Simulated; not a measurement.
## Nudged elastic band of C2H8BOPSi

The run: nudged elastic band of C2H8BOPSi. Method and program: RKS B3LYP-D4/STO-3G.

It belongs to a series of runs on one base structure; here: band between the two ends. Figures and captions count atoms from 1; the log counts them from 0 in places.

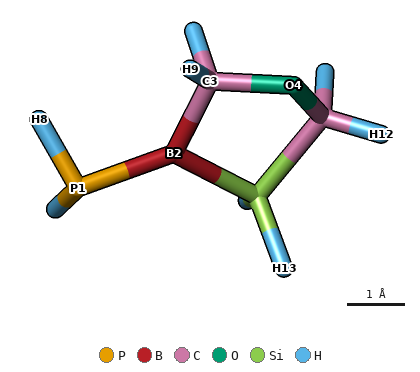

**Figure 1.** The input geometry (stick view, seen at a tilt; atoms are numbered from 1 in the order of the input).

**Input file**
```yaml
crystal:
  periodic: [false, false, false]
  atoms:
    - { symbol: P, position_ang: [-0.784236, -2.587731, -0.223769] }
    - { symbol: B, position_ang: [-0.241089, -0.825966, -0.09477] }
    - { symbol: C, position_ang: [1.186497, -0.301244, -0.57331] }
    - { symbol: O, position_ang: [1.17066, 1.125449, -1.013307] }
    - { symbol: C, position_ang: [0.327443, 1.888467, -0.05317] }
    - { symbol: Si, position_ang: [-1.194588, 0.822719, 0.362756] }
    - { symbol: H, position_ang: [-1.473747, -2.710637, 0.992919] }
    - { symbol: H, position_ang: [0.38904, -3.233614, 0.199631] }
    - { symbol: H, position_ang: [1.638558, -0.866089, -1.414595] }
    - { symbol: H, position_ang: [1.893773, -0.42575, 0.289582] }
    - { symbol: H, position_ang: [0.909893, 2.128839, 0.865183] }
    - { symbol: H, position_ang: [0.102021, 2.849087, -0.553411] }
    - { symbol: H, position_ang: [-2.31564, 1.144325, -0.494255] }
    - { symbol: H, position_ang: [-1.621685, 0.962845, 1.739315] }
basis:
  gaussian: { orbitals: STO-3G }
hamiltonian:
  xc: b3lyp
  dispersion: d4
neb:
  order_check: false
  images: 4
  f_tol: 0.05
  max_iterations: 60
  initial_path: idpp
  climbing: false
  final_atoms:
    - { symbol: P, position_ang: [-0.42624933, -2.5857187, 0.65984942] }
    - { symbol: B, position_ang: [-0.1400466, -0.83219694, 0.14593214] }
    - { symbol: C, position_ang: [1.23716268, -0.29991179, -0.45820813] }
    - { symbol: O, position_ang: [1.12984483, 1.06518674, -1.0508416] }
    - { symbol: C, position_ang: [0.29379048, 1.89364642, -0.14069909] }
    - { symbol: Si, position_ang: [-1.15248008, 0.81465734, 0.46703909] }
    - { symbol: H, position_ang: [-1.77452176, -2.71645892, 0.29106439] }
    - { symbol: H, position_ang: [0.10039929, -3.2525064, -0.45835339] }
    - { symbol: H, position_ang: [1.67608166, -0.93276452, -1.25708771] }
    - { symbol: H, position_ang: [1.99025771, -0.29856471, 0.37427848] }
    - { symbol: H, position_ang: [0.90327576, 2.26013778, 0.71621335] }
    - { symbol: H, position_ang: [0.00072553, 2.78148823, -0.73180555] }
    - { symbol: H, position_ang: [-2.32350564, 0.98315936, -0.36646443] }
    - { symbol: H, position_ang: [-1.52783454, 1.0905461, 1.83788204] }
```

Launched with:
```bash
dft run input.yaml --threads 1 --pin off --max-ram 2048MiB --backend cpu --events-out ev --progress --plain --runs-dir out
```

**Output**
```
Engine: dft, x86_64-unknown-linux-gnu
Functional definition: B3LYP
  parameter a0 = 0.2
  parameter ax = 0.72
  parameter ac = 0.81
  exchange = (1 - a0 - ax)*slater_x + ax*b88_x + a0*exact_x
  correlation = (1 - ac)*vwn_rpa_c + ac*lyp_c
657 factors; integrals over basis functions are off by at most 2.5e-5 eV
mean field evaluation 1: about -21834.3997 eV, gradient 1.8e1 eV
mean field evaluation 2: about -21834.3420 eV, gradient 1.9e1 eV
mean field evaluation 4: about -21835.5120 eV, gradient 7.2e-1 eV
mean field evaluation 8: about -21835.4526 eV, gradient 1.5e-2 eV
mean field -21835.45261873 eV, -802.4380831371 hartree, gradient 2.0e-5 eV, S^2 0.000000; 0 other end points of the search recorded, 0 dependent functions left out
the calculation of the forces begins
reference -21835.45283291 eV, -802.4380910078 hartree; 31, 31 occupied and 15, 15 virtual orbitals, 657 factors
657 factors; integrals over basis functions are off by at most 2.2e-5 eV
mean field evaluation 16: about -21834.3957 eV, gradient 1.8e1 eV
mean field -21835.44652417 eV, -802.4378591661 hartree, gradient 2.4e-5 eV, S^2 0.000000; 0 other end points of the search recorded, 0 dependent functions left out
[... from here on the field's lines of each further geometry are left out, up to the last ...]
NEB iter   1: max|band force component| = 3.229e0 eV/Å  barrier→ = 0.7964 eV  barrier← = 0.7899 eV  Δτ_max = 0.1648 Å  (141 SCF iters)
NEB iter   2: max|band force component| = 1.103e0 eV/Å  barrier→ = 0.4881 eV  barrier← = 0.4816 eV  Δτ_max = 0.0489 Å  (106 SCF iters)
NEB iter   3: max|band force component| = 3.768e-1 eV/Å  barrier→ = 0.4613 eV  barrier← = 0.4549 eV  Δτ_max = 0.0462 Å  (110 SCF iters)
NEB iter   4: max|band force component| = 1.821e-1 eV/Å  barrier→ = 0.4769 eV  barrier← = 0.4704 eV  Δτ_max = 0.0121 Å  (109 SCF iters)
the calculation of the forces begins
reference -21835.37783616 eV, -802.4353349281 hartree; 31, 31 occupied and 15, 15 virtual orbitals, 657 factors
657 factors; integrals over basis functions are off by at most 1.5e-5 eV
mean field evaluation 256: about -21834.9745 eV, gradient 3.9e-2 eV
mean field -21834.97447779 eV, -802.4205117814 hartree, gradient 1.2e-5 eV, S^2 0.000000; 1 other end points of the search recorded, 0 dependent functions left out
the calculation of the forces begins
reference -21834.97469344 eV, -802.4205197064 hartree; 31, 31 occupied and 15, 15 virtual orbitals, 657 factors
NEB iter   5: max|band force component| = 2.951e-2 eV/Å  barrier→ = 0.4769 eV  barrier← = 0.4704 eV  Δτ_max = 0.0000 Å  (184 SCF iters)
```

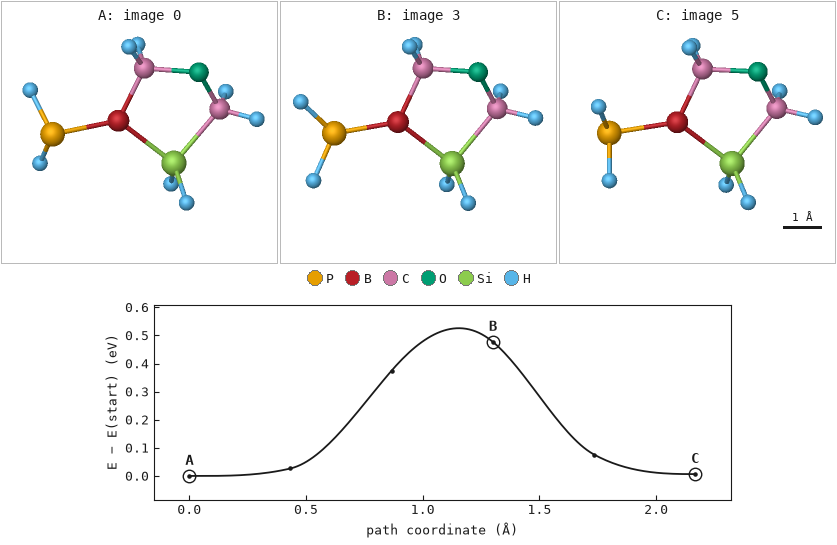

**Figure 2.** Images of the last band (counted from 0; ball-and-stick, seen at a tilt) above the energy along the path; the line is a cubic interpolation that uses the forces. The highest image is number 3, 0.477 eV above the start and 0.470 eV above the end; the end lies 0.006 eV above the start. The path is 2.17 Å long. The band converged in 5 iterations.

```
Total energy: -21835.57705267 eV, -802.4426560000 hartree
Atom 0 at    -0.517838    -2.465001     0.361695 Å, force     0.233797    -0.019694     0.598019 eV/Å
Atom 1 at    -0.175779    -0.793581     0.007993 Å, force    -0.020828    -0.002371    -0.060379 eV/Å
Atom 2 at     1.243876    -0.259038    -0.517938 Å, force    -0.010973    -0.004554    -0.023211 eV/Å
Atom 3 at     1.138984     1.125912    -1.066538 Å, force    -0.001260    -0.002491    -0.004612 eV/Å
Atom 4 at     0.301572     1.921454    -0.129308 Å, force    -0.001686    -0.002403    -0.010456 eV/Å
Atom 5 at    -1.168945     0.835393     0.406600 Å, force    -0.009346    -0.010418    -0.020627 eV/Å
Atom 6 at    -1.785382    -2.943050     0.657506 Å, force    -0.073226     0.028190    -0.232820 eV/Å
Atom 7 at     0.222294    -3.536122    -0.119078 Å, force    -0.090672     0.021481    -0.210787 eV/Å
Atom 8 at     1.696752    -0.858699    -1.334122 Å, force     0.007490     0.005868    -0.013499 eV/Å
Atom 9 at     1.984451    -0.274472     0.322534 Å, force    -0.022909    -0.006653    -0.005926 eV/Å
Atom 10 at     0.902747     2.239421     0.752831 Å, force    -0.003872    -0.006266    -0.001612 eV/Å
Atom 11 at     0.028242     2.840349    -0.681480 Å, force     0.000333     0.000714     0.000927 eV/Å
Atom 12 at    -2.332614     1.079444    -0.417987 Å, force    -0.013165     0.012752    -0.003783 eV/Å
Atom 13 at    -1.551459     1.058690     1.786091 Å, force     0.006317    -0.014154    -0.011234 eV/Å
Dipole moment:    -0.269268    -0.586129     0.238222 e Å
this run last wrote the band of iteration 5 to [file]
```

**The last band as extended XYZ (Å, eV, eV/Å)**
```
14
Properties=species:S:1:pos:R:3:forces:R:3 image=0 energy=-21836.05376
P    -0.7842   -2.5877   -0.2238    0.0047   0.0116  -0.0010
B    -0.2411   -0.8260   -0.0948   -0.0025  -0.0137  -0.0095
C     1.1865   -0.3012   -0.5733    0.0043   0.0050   0.0113
O     1.1707    1.1254   -1.0133   -0.0034  -0.0021   0.0018
C     0.3274    1.8885   -0.0532   -0.0002   0.0079  -0.0059
Si   -1.1946    0.8227    0.3628    0.0039   0.0013   0.0090
H    -1.4737   -2.7106    0.9929    0.0006  -0.0012   0.0014
H     0.3890   -3.2336    0.1996   -0.0018  -0.0041   0.0035
H     1.6386   -0.8661   -1.4146   -0.0037   0.0028   0.0024
H     1.8938   -0.4258    0.2896   -0.0031   0.0011  -0.0093
H     0.9099    2.1288    0.8652   -0.0054  -0.0047  -0.0028
H     0.1020    2.8491   -0.5534    0.0063  -0.0029   0.0032
H    -2.3156    1.1443   -0.4943    0.0008  -0.0011  -0.0006
H    -1.6217    0.9628    1.7393   -0.0005   0.0001  -0.0036
14
Properties=species:S:1:pos:R:3:forces:R:3 image=1 energy=-21836.02715
P    -0.7880   -2.5463   -0.2652   -0.0701  -0.0591  -0.1513
B    -0.1922   -0.8279   -0.0033   -0.0089  -0.0125  -0.0317
C     1.2278   -0.2874   -0.5046   -0.0279  -0.0361   0.0000
O     1.1468    1.1061   -1.0388    0.0062  -0.0082   0.0055
C     0.3104    1.9051   -0.1025   -0.0024  -0.0024   0.0159
Si   -1.1632    0.8217    0.4254   -0.0031  -0.0122  -0.0104
H    -1.5867   -2.7970    0.8605    0.0988   0.0867   0.0506
H     0.3049   -3.3494    0.0967    0.0192   0.1116   0.0729
H     1.6953   -0.8810   -1.3166    0.0053  -0.0080   0.0069
H     1.9479   -0.3229    0.3543   -0.0262  -0.0232   0.0168
H     0.9126    2.2217    0.7788    0.0019  -0.0060   0.0050
H     0.0402    2.8244   -0.6558    0.0010  -0.0098   0.0043
H    -2.3208    1.0744   -0.4060   -0.0007   0.0035   0.0084
H    -1.5481    1.0292    1.8058    0.0068  -0.0243   0.0071
14
Properties=species:S:1:pos:R:3:forces:R:3 image=2 energy=-21835.67881
P    -0.6649   -2.4786   -0.0039   -0.3454  -0.0621  -0.8749
B    -0.1587   -0.7982    0.0560    0.0571   0.0138   0.1244
C     1.2453   -0.2618   -0.5045    0.0145  -0.0136   0.0279
O     1.1405    1.1226   -1.0558   -0.0129  -0.0156   0.0143
C     0.3060    1.9201   -0.1178    0.0000  -0.0022   0.0022
Si   -1.1635    0.8341    0.4197   -0.0008  -0.0011   0.0245
H    -1.7281   -2.9239    0.7692    0.1500   0.0544   0.3178
H     0.2622   -3.5134   -0.0124    0.1178   0.0501   0.2951
H     1.6893   -0.8629   -1.3251   -0.0158  -0.0138   0.0292
H     1.9940   -0.2785    0.3281    0.0231   0.0071   0.0136
H     0.9085    2.2355    0.7641    0.0050   0.0027   0.0007
H     0.0341    2.8402   -0.6687   -0.0035  -0.0078   0.0020
H    -2.3227    1.0732   -0.4147    0.0139  -0.0309   0.0084
H    -1.5551    1.0624    1.7946   -0.0029   0.0188   0.0148
14
Properties=species:S:1:pos:R:3:forces:R:3 image=3 energy=-21835.57684
P    -0.5178   -2.4650    0.3617    0.2338  -0.0197   0.5980
B    -0.1758   -0.7936    0.0080   -0.0208  -0.0024  -0.0604
C     1.2439   -0.2590   -0.5179   -0.0110  -0.0046  -0.0232
O     1.1390    1.1259   -1.0665   -0.0013  -0.0025  -0.0046
C     0.3016    1.9215   -0.1293   -0.0017  -0.0024  -0.0105
Si   -1.1689    0.8354    0.4066   -0.0093  -0.0104  -0.0206
H    -1.7854   -2.9430    0.6575   -0.0732   0.0282  -0.2328
H     0.2223   -3.5361   -0.1191   -0.0907   0.0215  -0.2108
H     1.6968   -0.8587   -1.3341    0.0075   0.0059  -0.0135
H     1.9845   -0.2745    0.3225   -0.0229  -0.0067  -0.0059
H     0.9027    2.2394    0.7528   -0.0039  -0.0063  -0.0016
H     0.0282    2.8403   -0.6815    0.0003   0.0007   0.0009
H    -2.3326    1.0794   -0.4180   -0.0132   0.0128  -0.0038
H    -1.5515    1.0587    1.7861    0.0063  -0.0142  -0.0112
14
Properties=species:S:1:pos:R:3:forces:R:3 image=4 energy=-21835.97756
P    -0.4038   -2.5191    0.6796    0.1510  -0.0624   0.4318
B    -0.1710   -0.8241    0.0378    0.0133  -0.0515   0.0400
C     1.2247   -0.2733   -0.5259   -0.0227  -0.0252  -0.0169
O     1.1302    1.1122   -1.0730   -0.0120  -0.0214  -0.0067
C     0.2952    1.9112   -0.1367   -0.0032  -0.0130  -0.0033
Si   -1.1730    0.8237    0.3998   -0.0167  -0.0183  -0.0106
H    -1.7548   -2.8467    0.5068    0.0423   0.1374  -0.2207
H     0.1655   -3.4133   -0.2370   -0.0873   0.1698  -0.1686
H     1.6800   -0.8762   -1.3388   -0.0216  -0.0209  -0.0052
H     1.9662   -0.2936    0.3162   -0.0281  -0.0287  -0.0044
H     0.8975    2.2299    0.7446   -0.0042  -0.0147  -0.0085
H     0.0220    2.8302   -0.6887   -0.0063  -0.0130  -0.0061
H    -2.3327    1.0590   -0.4332   -0.0006  -0.0216  -0.0129
H    -1.5590    1.0508    1.7773   -0.0037  -0.0165  -0.0079
14
Properties=species:S:1:pos:R:3:forces:R:3 image=5 energy=-21836.04727
P    -0.4469   -2.5949    0.6080   -0.0011   0.0087  -0.0055
B    -0.1462   -0.8339    0.1293   -0.0063  -0.0004   0.0000
C     1.2387   -0.2989   -0.4546    0.0073  -0.0075   0.0066
O     1.1442    1.0777   -1.0222    0.0004   0.0026  -0.0040
C     0.3064    1.8941   -0.1028   -0.0048  -0.0028   0.0034
Si   -1.1509    0.8130    0.4738    0.0068  -0.0029  -0.0039
H    -1.7932   -2.7103    0.2268    0.0037  -0.0007   0.0013
H     0.0840   -3.2439   -0.5187   -0.0014   0.0001   0.0022
H     1.6798   -0.9194   -1.2620   -0.0013  -0.0016  -0.0001
H     1.9856   -0.3179    0.3833    0.0019   0.0016  -0.0040
H     0.9117    2.2406    0.7653    0.0002   0.0006   0.0009
H     0.0232    2.7947   -0.6793   -0.0016   0.0000   0.0004
H    -2.3146    1.0044   -0.3650   -0.0008   0.0018  -0.0002
H    -1.5348    1.0654    1.8468   -0.0031   0.0004   0.0027
```

**Summary**

| quantity | value |
| --- | --- |
| outcome | converged |
| highest image above the start | 0.477 eV |
| highest image above the end | 0.470 eV |
| hardware | 1 thread of Intel Xeon (Granite Rapids), 10 GiB of memory available, shared host |
| wall time | 61 s |
| peak memory | 0.14 GiB |

**Notes**

Whether the highest image is a saddle point, and of what order, was not checked.
